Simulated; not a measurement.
# Rb on the Ag(100) surface

Rb atoms on one face of an Ag(100) slab of four planes, one for every four atoms of the outermost plane. The atoms were relaxed with PBE. Deeper planes are drawn paler.

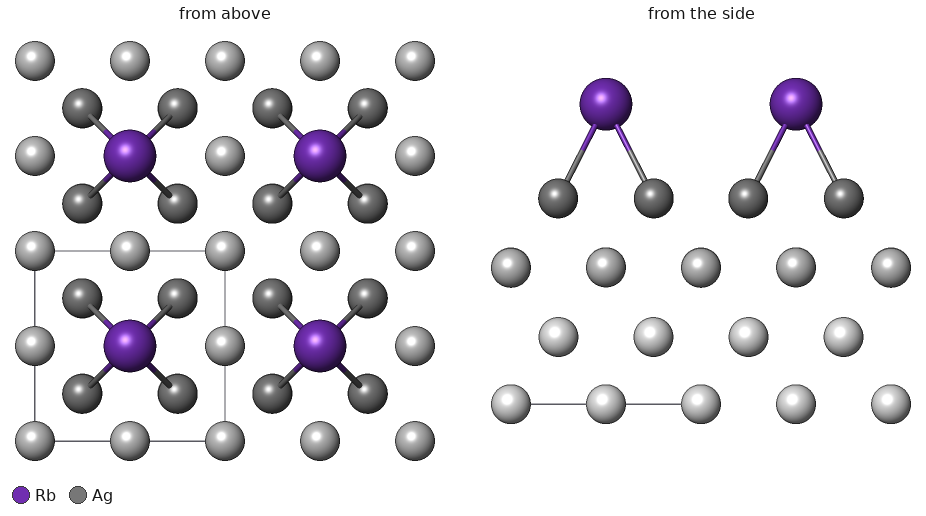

Each Rb sits in a hollow between four atoms, 2.87 Å above the outermost plane of Ag, with Rb–Ag distances of 3.53 Å. Whether another site would be lower in energy isn't told by this run.

Measured cost: 3.2 min on 4 threads of Arm Neoverse V1, shared host (relaxation of atoms and DOS, PBE, RbAg16, 17 atoms, k-mesh 5×5×1, cutoff 420 eV).
